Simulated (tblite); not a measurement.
Molecular dynamics, with input and output: C$_{4}$H$_{11}$Al

System: C$_{4}$H$_{11}$Al, SMILES C[C](C)(C)[AlH2].
Method: GFN2-xTB Langevin dynamics, gas phase (tblite 0.8.0).

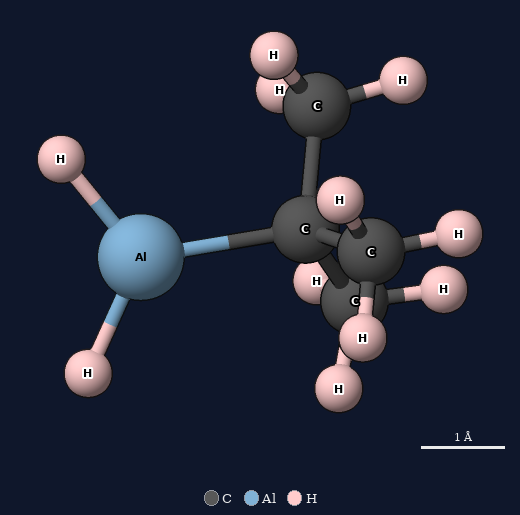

Fig. 1: The structure as given in the input (ball-and-stick view, seen at a tilt). Sticks mark near contacts. Bond lengths as drawn: Al–C 2.03 Å, Al–H 1.55 Å, C–C 1.54 Å and C–H 1.09 Å.

The input
```
{"job": {"kind": "md", "xc": "GFN2-xTB", "basis": "xTB", "temperature": 600, "steps": 2000, "every": 50}, "charge": 0, "multiplicity": 1}
C      0.223158    -0.966177     1.196055
C     -0.016199    -0.031989    -0.000266
C     -0.435015     1.362479     0.494211
C     -1.159603    -0.618037    -0.848533
Al     1.694899     0.248433    -1.054973
H      0.943870    -0.528165     1.888164
H     -0.703698    -1.157519     1.739766
H      0.623153    -1.923238     0.855500
H      0.303392     1.757073     1.195038
H     -0.498061     2.057019    -0.348165
H     -1.405710     1.338926     0.991576
H     -2.069080    -0.730143    -0.254831
H     -0.883945    -1.598854    -1.237517
H     -1.383223     0.032927    -1.694892
H      2.027135     1.647885    -1.638345
H      2.731329    -0.881675    -1.294198
```

The first line tells a small driver script what to run in tblite; the rest is the geometry in Å.

Launch command:
```bash
OMP_NUM_THREADS=1 python <driver script> task.json out
```

The program's output
```
t/fs     T/K      E/eV
    0.0   487.9   -414.10729
   25.0   288.8   -413.56247
   50.0   355.8   -413.57025
   75.0   425.6   -413.58949
  100.0   308.5   -413.37446
  125.0   572.7   -413.51828
  150.0   436.4   -413.05962
  175.0   681.6   -413.46097
  200.0   528.7   -413.12004
  225.0   585.6   -413.16545
  250.0   747.5   -413.38424
  275.0   601.3   -412.97823
  300.0   464.7   -412.77622
  325.0   665.8   -412.91889
  350.0   773.8   -413.06822
  375.0   733.1   -412.90768
  400.0   646.3   -412.68414
  425.0   899.3   -413.04099
  450.0   748.1   -412.57167
  475.0   667.1   -412.63870
  500.0   723.2   -413.01756
  525.0   552.5   -412.45202
  550.0   567.0   -412.71175
  575.0   765.7   -413.16058
  600.0   707.7   -412.95112
  625.0   456.8   -412.79206
  650.0   573.2   -413.06763
  675.0   474.6   -413.23049
  700.0   551.6   -413.25168
  725.0   645.4   -413.06909
  750.0   623.3   -413.03522
  775.0   612.9   -412.95620
  800.0   648.7   -413.06306
  825.0   562.0   -413.18392
  850.0   514.6   -413.16828
  875.0   651.4   -413.19116
  900.0   727.0   -413.25919
  925.0   653.4   -413.10353
  950.0   498.4   -412.93215
  975.0   809.1   -413.63637
 1000.0   446.4   -413.01470
```

Trajectory as extended XYZ (Å, eV, eV/Å), 13 of the 41 frames kept, from step=0 to step=40
```
16
Properties=species:S:1:pos:R:3:forces:R:3 step=0 time_fs=0.0 energy=-414.10729 temperature=487.9
C     0.2232   -0.9662    1.1961    0.0019   0.0011  -0.0025
C    -0.0162   -0.0320   -0.0003   -0.0041   0.0036  -0.0032
C    -0.4350    1.3625    0.4942   -0.0012  -0.0012  -0.0042
C    -1.1596   -0.6180   -0.8485    0.0002   0.0045   0.0002
Al    1.6949    0.2484   -1.0550    0.0056  -0.0001   0.0041
H     0.9439   -0.5282    1.8882    0.0048  -0.0024  -0.0021
H    -0.7037   -1.1575    1.7398    0.0003  -0.0039   0.0019
H     0.6232   -1.9232    0.8555   -0.0044   0.0025   0.0011
H     0.3034    1.7571    1.1950   -0.0011  -0.0009  -0.0020
H    -0.4981    2.0570   -0.3482    0.0002  -0.0021  -0.0024
H    -1.4057    1.3389    0.9916   -0.0015  -0.0018   0.0006
H    -2.0691   -0.7301   -0.2548   -0.0029   0.0004   0.0067
H    -0.8839   -1.5989   -1.2375   -0.0051   0.0009  -0.0001
H    -1.3832    0.0329   -1.6949    0.0049  -0.0020   0.0000
H     2.0271    1.6479   -1.6383   -0.0009   0.0001   0.0021
H     2.7313   -0.8817   -1.2942    0.0033   0.0014  -0.0003
16
Properties=species:S:1:pos:R:3:forces:R:3 step=3 time_fs=75.0 energy=-413.58949 temperature=425.6
C     0.0663   -0.8931    1.2731    1.7225  -0.6427  -1.3454
C    -0.2471   -0.0806   -0.0171   -1.0671  -0.8054   0.5484
C    -0.5881    1.3748    0.4559    1.9608  -1.4798   0.2113
C    -1.4443   -0.8729   -0.6961    0.1762   1.3931  -0.1017
Al    1.5138    0.1420   -0.9405   -0.1010   0.1094   0.2758
H     0.7520   -0.4081    1.9497    0.3404   0.4411   0.0768
H    -0.7978   -1.1236    1.8087   -1.4463  -0.3779   0.7826
H     0.5692   -1.8475    0.9702   -0.4288   0.4566   0.2693
H     0.4312    1.7769    0.8066   -1.4803  -0.2661   0.0065
H    -0.8664    1.9699   -0.3682   -0.6349   0.7087  -0.7779
H    -1.3330    1.2908    1.2240   -0.1268   0.5410   0.3425
H    -2.2947   -1.1279   -0.0454    0.5923   0.0477   0.2908
H    -1.0624   -1.8153   -1.1391   -0.3291   0.8248  -0.0468
H    -1.8920   -0.1375   -1.4044    0.4234  -0.9651  -0.1921
H     2.2435    1.4077   -0.5656    0.2489   0.5443   0.0744
H     2.3933   -0.7608   -1.7596    0.1498  -0.5297  -0.4145
16
Properties=species:S:1:pos:R:3:forces:R:3 step=7 time_fs=175.0 energy=-413.46097 temperature=681.6
C     0.1667   -0.7895    1.4421   -0.1885   0.7101   1.0835
C    -0.5084   -0.1013    0.3043   -0.7960  -0.8777  -2.2974
C    -1.1135    1.2269    0.6617   -1.4418  -0.4356   1.8684
C    -1.6086   -1.0378   -0.3233    1.5837  -0.7453  -2.1103
Al    1.2397    0.0831   -0.6455   -0.1049  -1.0406  -0.7751
H     0.9373   -0.0894    1.7519    0.3304   0.0949   0.7480
H    -0.4783   -1.0812    2.2559   -0.2745   0.1229   0.5079
H     0.6621   -1.6541    1.1121    0.7191  -1.3974  -0.5875
H    -0.4735    1.8119    1.3546   -0.3909  -0.2480  -0.5181
H    -1.3982    1.7909   -0.1992    0.0741   0.4728  -0.5021
H    -2.0781    0.9473    1.1766    0.6782   0.8133   0.0299
H    -2.3924   -1.4266    0.3041   -0.0826   0.3173   0.5107
H    -1.1002   -2.0078   -0.7892   -0.6672   1.7968   0.8881
H    -2.0503   -0.5124   -1.2118    0.1654  -0.4458   0.8717
H     2.2123    1.2041   -0.4363    0.3774   0.5437   0.1104
H     1.7197   -1.1854   -1.4682    0.0182   0.3185   0.1718
16
Properties=species:S:1:pos:R:3:forces:R:3 step=10 time_fs=250.0 energy=-413.38424 temperature=747.5
C    -0.1047   -0.8547    1.7525    3.1650  -2.0737  -1.8641
C    -0.7165   -0.2311    0.5171    1.2813   1.1325  -0.3264
C    -1.5614    0.9105    1.0198   -1.8390   0.1143  -0.4282
C    -1.5474   -1.2006   -0.2575   -0.6149  -1.4110  -1.5052
Al    0.9851    0.3020   -0.5952   -0.2124  -0.0250   0.1719
H     0.6029   -0.1567    2.2207    0.0616  -0.2126  -0.1622
H    -0.7590   -1.1836    2.5046   -0.9649  -0.7035   0.6505
H     0.5856   -1.8324    1.2778   -1.5626   2.1759   1.6412
H    -1.0616    1.6584    1.6245    0.1768  -0.1829   0.1108
H    -2.0627    1.4382    0.1842    0.2830  -0.1210   0.2942
H    -2.3740    0.4044    1.5767    0.1559   0.6941   0.2418
H    -2.1505   -1.9154    0.3028    0.0962   0.1213   0.5925
H    -0.9190   -1.8504   -0.9178   -0.0424   0.4115   0.3432
H    -2.2723   -0.7333   -0.9387    0.3263   0.3014   0.1402
H     1.9281    1.5251   -0.3544   -0.1854  -0.0263   0.1643
H     1.5006   -0.5214   -1.7934   -0.1247  -0.1948  -0.0646
16
Properties=species:S:1:pos:R:3:forces:R:3 step=13 time_fs=325.0 energy=-412.91889 temperature=665.8
C    -0.7035   -1.1742    2.0508    3.6142  -1.6304  -1.2367
C    -0.9079   -0.2333    0.8234   -1.5374  -0.0547   0.9302
C    -1.5953    1.1445    1.2124    1.6723  -0.2467  -0.5092
C    -1.8408   -1.0407   -0.0990   -0.8849   0.7373   0.1988
Al    0.8292    0.2484   -0.1762    1.1289   0.5647  -0.7465
H     0.3309   -0.9774    2.4905   -0.7584   0.1385  -0.3468
H    -1.3076   -1.1619    2.9372   -0.9490  -0.2269  -0.4405
H    -0.4622   -2.2725    1.5260   -1.1253   2.2685   1.7851
H    -0.8602    1.6284    1.8652   -0.5191  -0.0043   0.5873
H    -1.5102    1.7680    0.3243   -0.4571   0.0746  -0.4226
H    -2.6201    1.1832    1.5759    0.3149  -0.4521   0.1475
H    -2.8470   -1.2469    0.2997    0.3321   0.3121   0.3365
H    -1.3946   -1.9801   -0.2503    0.5518  -1.2347  -0.5244
H    -2.0149   -0.5762   -1.0515    0.1558   0.4345  -0.5810
H     2.3929    0.8329    0.1888   -1.1431  -0.4880   0.2782
H     0.9048    0.2905   -1.7862   -0.3959  -0.1924   0.5441
16
Properties=species:S:1:pos:R:3:forces:R:3 step=17 time_fs=425.0 energy=-413.04099 temperature=899.3
C    -1.4374   -1.0977    2.4450   -0.9969   0.9558  -1.2916
C    -1.2847   -0.1220    1.1848    2.4585  -1.7641   0.3977
C    -1.6705    1.2870    1.5456   -1.1116  -0.5552   2.0831
C    -2.1521   -0.7342    0.0414   -1.7124   1.1431   3.2948
Al    0.6311   -0.2778    0.5084    1.5831   0.6953  -0.6086
H    -0.7900   -0.7911    3.3027   -0.7676  -0.3661  -0.7537
H    -2.5513   -0.9960    2.6278    1.2132  -0.4647   0.7199
H    -1.2282   -2.1246    2.0853    0.0191   0.4647   0.5954
H    -1.1238    1.6940    2.4610   -0.1322  -0.3005  -1.6372
H    -1.6123    1.8187    0.6290    0.0712   1.1499  -0.1648
H    -2.7167    1.2251    1.9335    0.2249   0.4376  -0.5486
H    -3.1012   -0.7814    0.6747    0.0143   0.1534  -1.8328
H    -1.9103   -1.7382   -0.1028    0.7185  -1.5361  -0.5542
H    -2.2164   -0.1975   -0.8784   -0.1335   0.4388  -0.2172
H     2.1191   -0.5365    1.1192   -0.8565  -0.1851   0.1941
H     1.0786    0.2406   -0.9555   -0.5921  -0.2666   0.3236
16
Properties=species:S:1:pos:R:3:forces:R:3 step=20 time_fs=500.0 energy=-413.01756 temperature=723.2
C    -1.3627   -1.1682    2.2779    0.5037   2.2586  -1.0370
C    -1.2935   -0.0268    1.0956   -0.9427  -1.3660   1.5572
C    -1.9074    1.1946    1.7923   -1.1884   2.7102  -1.8293
C    -2.3331   -0.5181    0.0834   -0.2063   0.0998  -1.7486
Al    0.6358   -0.6202    0.5170   -0.9101   0.1044  -0.3648
H    -0.3611   -1.2980    2.6095    1.2963  -0.7669   0.2764
H    -1.8310   -0.7401    3.1366   -0.8002  -0.0001   0.4090
H    -1.8178   -2.0620    1.9482   -0.2989  -0.7906  -0.1786
H    -1.2091    1.6606    2.4657    0.0455  -0.0525   0.5427
H    -2.2122    2.1015    1.0614    1.0825  -1.8400   0.8138
H    -2.9239    1.0683    2.2448    1.0747  -0.6115   0.0585
H    -3.3330   -0.4576    0.5746    0.6493  -0.5257  -0.5136
H    -2.0522   -1.5846   -0.2612   -0.6927   1.5698   0.3631
H    -2.4309    0.1594   -0.8634    0.4355  -1.1449   1.4990
H     1.6918   -1.5435    1.2658   -0.2721   0.3499   0.0378
H     0.8444   -0.4619   -1.0169    0.2238   0.0054   0.1143
16
Properties=species:S:1:pos:R:3:forces:R:3 step=23 time_fs=575.0 energy=-413.16058 temperature=765.7
C    -1.4532   -1.1760    2.2454    0.7819  -1.2552  -1.7261
C    -1.2380   -0.0882    1.1372   -1.7056   0.3923   2.9341
C    -1.6905    1.2304    1.7724   -0.5023  -0.1957   1.1785
C    -2.0235   -0.4616   -0.0671   -0.9407  -0.0230  -1.5170
Al    0.4259   -0.3456    0.3222    2.2714  -1.1228  -1.0226
H    -0.5590   -1.3665    2.8403    0.3881   0.1222  -0.1326
H    -2.1963   -0.9126    2.9798   -0.6676  -0.2988  -0.3736
H    -1.6016   -2.1417    1.6127   -0.2664   1.2658   1.6629
H    -1.2841    1.2785    2.7860    0.1158   0.0191  -0.0682
H    -1.4208    2.1172    1.2982    1.3126   1.3372  -1.2983
H    -2.7458    1.4428    1.8782   -0.8433  -0.9892   0.0641
H    -3.0831   -0.2190    0.0282   -0.1280  -0.3719  -0.0068
H    -1.8596   -1.4998   -0.4267   -0.2566   0.3021   0.6004
H    -1.6587    0.1158   -0.9122    0.0483   0.5418  -0.4850
H     1.2507   -1.3857    1.1354    0.3599   0.1234  -0.1280
H     0.7024   -0.1401   -1.2226    0.0324   0.1526   0.3181
16
Properties=species:S:1:pos:R:3:forces:R:3 step=27 time_fs=675.0 energy=-413.23049 temperature=474.6
C    -1.1708   -1.5306    1.8392   -3.9185   2.5231   1.7312
C    -1.0308   -0.1376    1.2193    0.3476  -0.1916  -1.8201
C    -1.3309    1.1076    2.0831    0.6720  -1.9284   0.9700
C    -1.9146   -0.2187   -0.1459    0.0211   0.8207   1.4929
Al    0.7453   -0.2700    0.3140    0.9465  -0.6249  -0.8919
H    -0.6749   -1.5622    2.7856   -0.1886   0.0581   0.9287
H    -2.3268   -1.7195    1.8955    1.8292  -0.0194   0.5680
H    -0.7942   -2.2987    1.3090    1.3959  -2.2657  -2.3172
H    -0.8425    1.0238    3.0768    0.1444  -0.1711  -0.5394
H    -0.8757    1.9136    1.5831    0.0461   1.2686  -0.4976
H    -2.3505    1.2366    2.3477   -1.0920   0.2787  -0.3768
H    -2.9686   -0.0799    0.1236    0.1720   0.1744  -0.2332
H    -1.8242   -1.1745   -0.5987    0.2179  -1.1234  -0.0453
H    -1.6136    0.4469   -0.9551   -0.0707   0.6138   0.4005
H     1.0707   -1.8048   -0.2934   -0.1516   0.8674   0.3942
H     1.8107    0.8457   -0.1217   -0.3712  -0.2802   0.2361
16
Properties=species:S:1:pos:R:3:forces:R:3 step=30 time_fs=750.0 energy=-413.03522 temperature=623.3
C    -1.1200   -1.6395    1.9895    0.4165  -1.8970  -0.4355
C    -0.8406   -0.1244    1.6107   -0.3372  -0.9875  -2.4746
C    -1.2814    0.9100    2.6094    1.2524  -0.2495   0.5371
C    -1.7260    0.1827    0.3110   -0.0301  -0.4899  -0.2647
Al    0.9129   -0.4065    0.5749    0.6391   0.5667   0.6810
H    -0.6918   -2.1108    2.9809   -0.6379   1.5426  -1.6679
H    -2.1929   -1.8797    1.9565    0.1817   0.3141   0.3312
H    -0.7122   -2.4281    1.1497   -0.3546   1.9274   1.3543
H    -0.4703    0.7746    3.3124   -0.3850   0.6077   1.2191
H    -1.1651    1.9097    2.1758   -0.3268  -0.2667   0.1641
H    -2.2748    0.7455    3.0413    0.3294   0.0749  -0.1611
H    -2.7693    0.2509    0.6565    0.1486  -0.5768  -0.5168
H    -1.5142   -0.5925   -0.4608   -0.6231  -0.0562   0.4887
H    -1.5836    1.1137   -0.2819    0.5593  -0.1014   0.9604
H     1.2032   -1.6762   -0.2282   -0.2190  -0.1961  -0.1691
H     2.2387    0.5285    0.5937   -0.6134  -0.2123  -0.0463
16
Properties=species:S:1:pos:R:3:forces:R:3 step=33 time_fs=825.0 energy=-413.18392 temperature=562.0
C    -1.1686   -1.4565    2.1818    0.6798   1.9292   0.0412
C    -0.9299    0.0691    1.6724    1.0271  -0.7070   3.1446
C    -1.0659    1.1477    2.8300   -0.0848  -1.1410  -1.1156
C    -1.9881    0.4031    0.7461   -2.5003   0.5264  -1.7367
Al    0.8422   -0.3806    0.9086    1.0479   0.0548  -0.0673
H    -0.6371   -1.7460    3.0786    0.6707   0.1021  -0.0757
H    -2.1536   -1.7441    2.3611   -2.1374   0.2998   0.5619
H    -0.9569   -2.0492    1.3316    1.0339  -0.9528  -0.9529
H    -0.3679    0.9020    3.6197   -0.3215   0.1724   0.3591
H    -0.9120    2.1810    2.4768    0.2481  -0.5997   0.0376
H    -2.1276    1.0385    3.0277    0.0840   0.2746   1.1101
H    -3.0576    0.1187    1.0071    1.0664   0.2493   0.3031
H    -1.8075   -0.1671   -0.1701   -0.0950   0.6181  -0.5728
H    -1.9675    1.5140    0.6832   -0.2365  -0.8078  -0.9721
H     1.0198   -1.4096   -0.2498   -0.1729   0.0483   0.0432
H     2.2130    0.1665    1.4802   -0.3094  -0.0668  -0.1078
16
Properties=species:S:1:pos:R:3:forces:R:3 step=37 time_fs=925.0 energy=-413.10353 temperature=653.4
C    -1.0977   -1.2022    2.6014   -0.2898  -2.1133  -1.7014
C    -0.8326    0.0835    1.7618   -1.4158  -0.1350  -0.6501
C    -0.8791    1.2596    2.7302    0.2176  -1.2432   0.9554
C    -2.1071    0.2885    0.8442    0.3399  -2.0159   0.2885
Al    0.5941   -0.2094    0.4270   -0.0585   0.3626  -0.7105
H    -0.3311   -1.4979    3.3268   -0.0867   0.5224  -0.1514
H    -2.0586   -1.0488    3.0887    0.0332  -0.4531   0.2477
H    -1.2128   -2.2225    1.9075    0.2284   2.4443   1.2354
H     0.1178    1.3593    3.0828    0.9383   0.8422   0.4341
H    -1.3272    2.1942    2.4346    0.1547  -0.0438  -0.3581
H    -1.4221    0.8209    3.5600   -0.4318   0.7428   0.5460
H    -2.9516   -0.2532    1.3905    0.7205   0.9139  -1.3390
H    -1.8824   -0.1157   -0.1769   -0.5665  -0.3258   0.7112
H    -2.3126    1.3167    0.6598   -0.2633   0.6387   0.2460
H     0.3868   -1.2453   -0.7284    0.1338  -0.0389   0.2271
H     1.6261    0.9150    0.2139    0.3460  -0.0980   0.0192
16
Properties=species:S:1:pos:R:3:forces:R:3 step=40 time_fs=1000.0 energy=-413.01470 temperature=446.4
C    -0.6057   -0.7723    2.6555   -0.8171  -0.9391   0.3830
C    -1.1551    0.3490    1.6667    0.6014  -0.7675   1.3778
C    -0.9981    1.7224    2.3515   -0.8833  -1.7954   2.1619
C    -2.6449    0.1409    1.4018    1.7265   2.5069  -0.7087
Al    0.1641    0.0205    0.1351   -1.3248   0.1969  -0.4626
H     0.4599   -0.6503    2.7368    0.5901   0.7626   0.9614
H    -1.1296   -1.1461    3.6482    0.8780   1.6994  -1.6014
H    -0.5636   -1.7010    2.1150   -0.6448  -0.9341  -0.8723
H    -0.2297    1.6019    3.1210    0.0936   0.5446  -0.2722
H    -0.8252    2.5248    1.7173    0.4474   1.2516  -1.1187
H    -1.9502    1.8985    2.8991    0.5569   0.2147  -0.1621
H    -3.2342    0.0754    2.2700   -0.6965   0.1591   0.9043
H    -2.6916   -0.6966    0.8285   -0.7751  -2.5320  -1.6310
H    -2.8273    1.0181    0.7578   -0.9409  -0.3654   0.3426
H    -0.1644   -0.2688   -1.4042    0.0559  -0.0556   0.4829
H     1.5680    0.3202    0.4459    1.1329   0.0533   0.2150
```

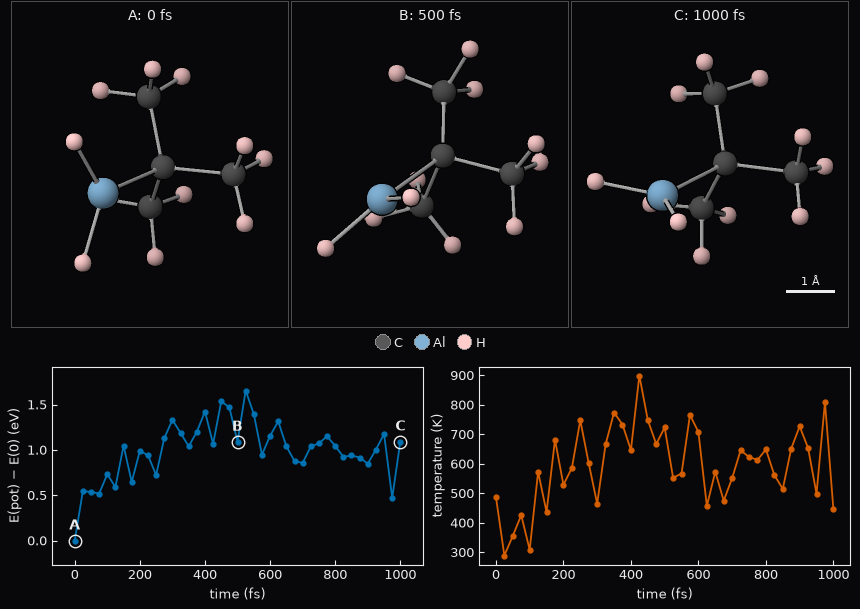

Fig. 2: Frames of the molecular dynamics (ball-and-stick, seen at a tilt) above the curves, on which the letters mark them. The trajectory kept here has 41 frames over 1000 fs. The temperature starts at 488 K, ranges from 289 to 899 K and averages 608 K over the second half. The potential energy ends 1.093 eV above its first value. After an unweighted best fit of the last frame on the first, the root-mean-square displacement is 0.76 Å, and H15 has moved furthest (2.11 Å).

Summary

```tsv
quantity	value
outcome	finished
mean temperature over the second half	608 K
trajectory	41 frames kept, 1000 fs
hardware	1 CPU thread, shared host
wall time	29 s
peak memory	0.18 GiB
```

Hardware: one thread of Intel Xeon at 2.5 GHz. The machine was shared with other jobs.
